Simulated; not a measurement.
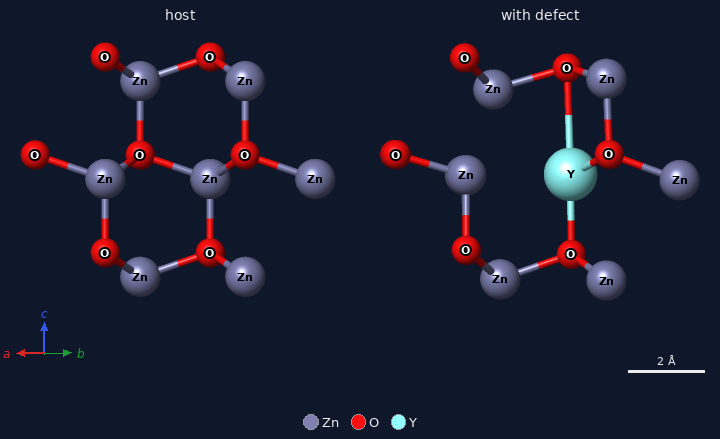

Left: perfect ZnO. Right: the same region with a pair of point defects, after relaxing the atoms in a supercell of 96 sites. The picture is a ball-and-stick view of the atoms within 4.6 Å of one point, in a slice 4.2 Å thick across the line of sight, seen along [110].

Level of theory: DFT, PBEsol, PAW, plane waves. Settings: plane-wave cutoff 420 eV; k-point mesh 1 × 1 × 1; mesh shifted by (0.25, 0.25, 0.25); no spin polarisation. Fermi-Dirac smearing of 0.01 eV. A uniform background neutralises the charged cell. The axes drawn are those of the host's conventional cell.

Question: Which defect is it?

Answer: A zinc atom is replaced by yttrium and an oxygen atom is taken out (a vacancy), the two sites 2.0 Å apart.

The charge state of the cell is +1.

Question: How does the lattice respond?

Answer: In the host the Zn atom has 4 O at 1.97 Å; the Y atom ends with 3 O at 2.09 to 2.13 Å. Around the empty O site the host had 4 Zn at 1.97 Å; after relaxation the nearest atoms are 3 Zn at 1.74 to 1.77 Å, 1 Y at 1.94 Å. Of the host's atoms, an oxygen atom moves furthest from its site, by 0.31 Å. The Y atom itself moves 0.12 Å from where it was put.

Limits of the set-up: the cell is charged, on a uniform background, and energies carry no finite-size correction.

Time and hardware: the PBEsol relaxation behind this (95 atoms in its input) took 6.2 s (wall time) on one NVIDIA GB200 GPU, with 8 threads of Arm Neoverse V2. Launch command: `dft run in.yaml --threads 8 --pin off --max-ram 118750MiB --runs-dir r --events-out ev --progress --plain --backend cuda --devices 0, --max-vram 170GiB`. The machine was shared, so the time is rough. The program was a development build.
